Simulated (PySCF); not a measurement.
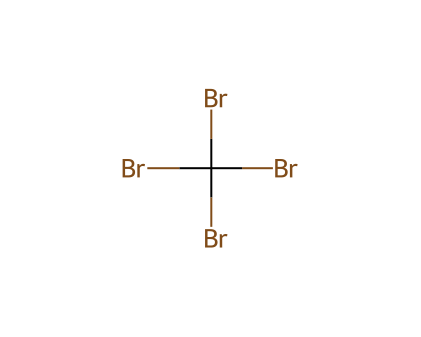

Computed geometry: PBE/def2-SVP optimisation. Properties computed with RKS-based PBE, C def2-SVP, Br def2-SVP; non-relativistic; density fitting (PySCF 2.14.0).

Computed properties:

The species is CBr4 (`BrC(Br)(Br)Br`).
- HOMO energy (Kohn–Sham orbital): −6.79 eV
- LUMO energy (Kohn–Sham orbital): −3.38 eV
- HOMO–LUMO gap: 3.41 eV
- mean static polarisability: 77.0 bohr³

Run time: the PySCF run behind this (5 atoms in its input) took 26 s on 4 threads (processor not recorded).
